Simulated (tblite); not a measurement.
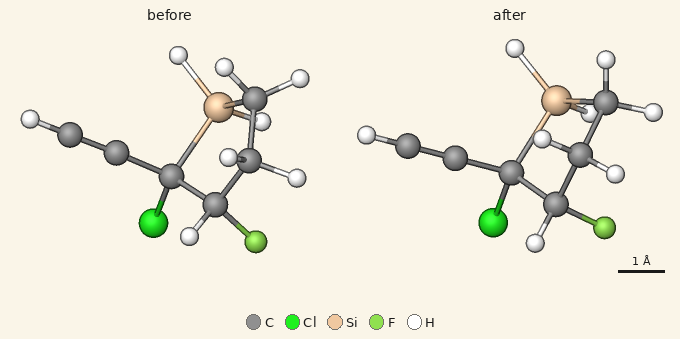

The structure of C6H8ClFSi before (left) and after (right) a relaxation, at one scale.

A ball-and-stick model, seen at a tilt.

The calculation used GFN2-xTB geometry optimisation, gas phase (tblite). 

Summarise the run.

Over 113 geometry steps the energy falls by 13.1 kcal/mol. The atom that moves furthest after the best rigid fit is an H atom (0.93 Å). Largest moves by element: H 0.93 Å, F 0.36 Å, C 0.28 Å, Si 0.15 Å, Cl 0.01 Å. Some distances before and after: C–C 1.475 → 1.536 Å, C–C 1.464 → 1.525 Å, C–Cl 1.748 → 1.806 Å, C–C 1.473 → 1.435 Å. Bond angles that change, for instance: Si–C–H 105.5° → 114.2°, C–C–H 117.5° → 109.2°, C–C–C 114.2° → 106.8°. Among other motions, torsion angles change about C–C by about 45°, C–C by about 35°, C–Si by about 30°. Cost: 3.6 s on 1 thread of Intel(R) Xeon(R) Processor @ 2.50GHz, with other jobs on the host.
